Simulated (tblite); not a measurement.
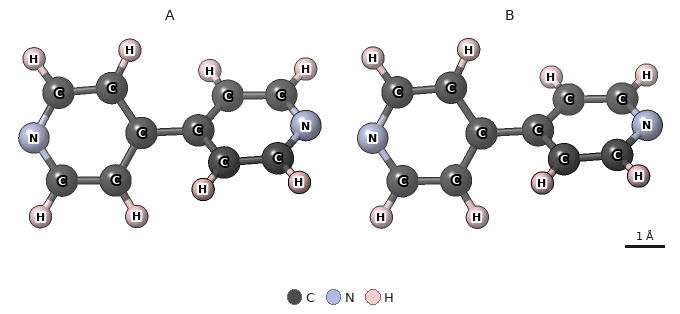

Two geometries of C10H8N2, drawn at one scale. One is the start of a relaxation, the other its converged end. The picture is a ball-and-stick view, seen at a tilt.

These are results of tblite 0.8.0, GFN2-xTB geometry optimisation, gas phase, not measurements. 

### Which geometry has the lower energy?

Structure A is the relaxed one. An H atom moves most after the best rigid fit: 0.25 Å. By element the largest moves are H 0.25 Å, C 0.14 Å, N 0.04 Å. Near-neighbour distances that change, for instance: C–N 1.354 → 1.322 Å, C–C 1.415 → 1.394 Å, C–H 1.096 → 1.080 Å, C–C 1.374 → 1.385 Å. After 48 geometry steps the energy has fallen by 3.26 kcal/mol.

The GFN2-xTB geometry optimisation behind this (20 atoms in its input) took 0.38 s on 2 threads of Intel Xeon Platinum 8488C, with a peak memory of 0.18 GiB. The host was shared, so the time is rough.
